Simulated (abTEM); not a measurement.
# Simulated microscope pictures of KMgF₃ along [110]

KMgF₃ (space group Pm3̄m, No. 221), with a = 4.022 Å. Multislice simulation (abTEM) with 200 keV electrons focused to a probe of 21 mrad half-angle, through 23 Å of crystal along [110], with the atoms at rest. The potential is that of free atoms plus the change by bonding from a PBE density from GPAW (a 550 eV cutoff and 5 × 5 × 5 k-points). The annular bright-field detector collects from 10 to 21 mrad. Columns that are equal by symmetry are averaged. Symbols in the lower left quarter mark the atom columns.

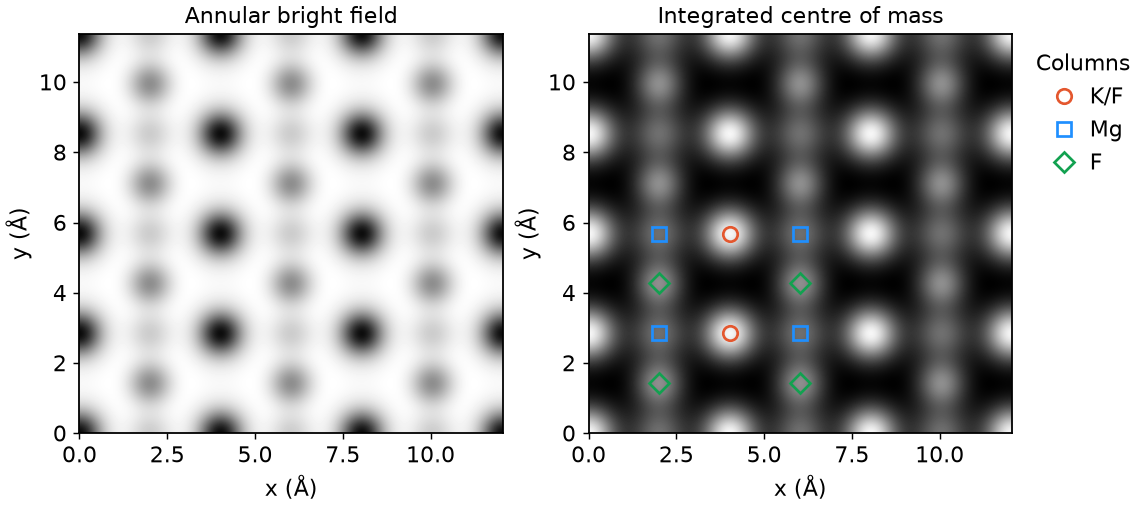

In the annular bright field atoms are dark: the K/F column lies about 16 % under the open gap, F about 7 % and Mg about 3 %. The integrated centre-of-mass signal is built from the deflection of the beam and is bright on the atoms; here the K/F column is the brightest and Mg the faintest of the columns. In the length of one repeat the K/F column holds two atoms and the Mg column one.

Measured cost: 16 s on 1 thread of Arm Neoverse N1, shared host (abTEM, STEM image, KMgF3).
